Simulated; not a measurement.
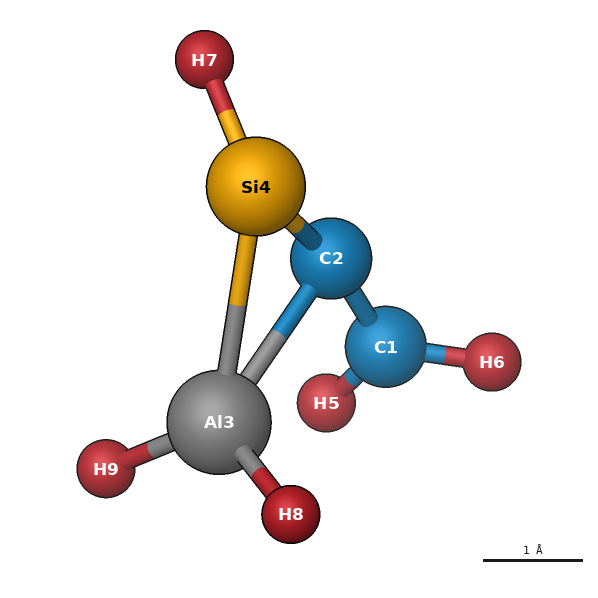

Numbered structure. The computed structure is the end point of a PBE0-D4/def2-TZVP optimisation. No frequency run is at hand to confirm it as a minimum.

Give these bond angles: C2–C1–H5, C2–C1–H6, C1–C2–Al3, C1–C2–Si4, Al3–C2–Si4, C2–Al3–Si4, C2–Al3–H8, C2–Al3–H9, Si4–Al3–H8, Si4–Al3–H9, C2–Si4–Al3, C2–Si4–H7, Al3–Si4–H7.

```tsv
angle	degrees
C2–C1–H5	121.3
C2–C1–H6	123.0
C1–C2–Al3	85.1
C1–C2–Si4	162.0
Al3–C2–Si4	79.3
C2–Al3–Si4	43.0
C2–Al3–H8	116.4
C2–Al3–H9	113.2
Si4–Al3–H8	109.4
Si4–Al3–H9	123.1
C2–Si4–Al3	57.7
C2–Si4–H7	102.6
Al3–Si4–H7	132.6
```

Timing: the PBE0-D4/def2-TZVP run behind this (9 atoms in its input) took 52 s of wall time on 2 threads of Arm Neoverse V1. The host was shared, so the time is rough. The program was a development build.
